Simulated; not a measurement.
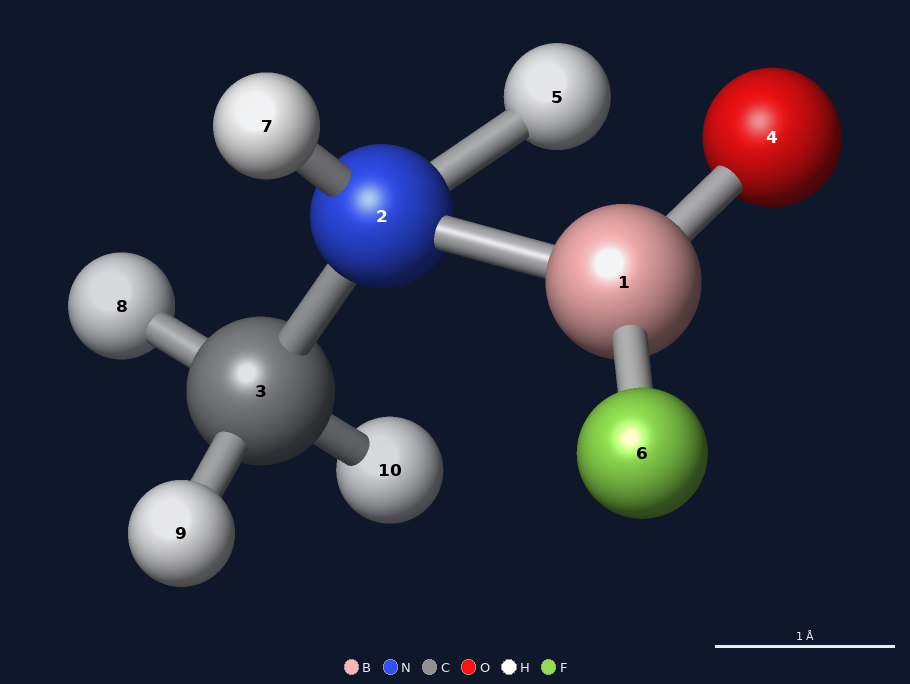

The view is orthographic, and the bar gives the scale. The geometry was computed by a saddle-point search with PBE0-D4/def2-TZVP.

Give an XYZ file in the frame of the picture: x to the right, y up, z towards the viewer, origin at the mean of the atomic positions.

```xyz
10
CH5BFNO
B    1.14   0.11   0.82
N   -0.21   0.48   0.15
C   -0.89  -0.50  -0.69
O    1.98   0.92   0.24
H    0.77   1.15  -0.27
F    1.25  -0.85   1.73
H   -0.86   0.98   0.74
H   -1.67  -0.03  -1.28
H   -1.34  -1.30  -0.09
H   -0.17  -0.95  -1.37
```

Timing: the calculation behind this (10 atoms in its input) needed 8.1 s (wall time) on 4 threads of Arm Neoverse N1. The host was shared, so the time is rough. The program was a development build.
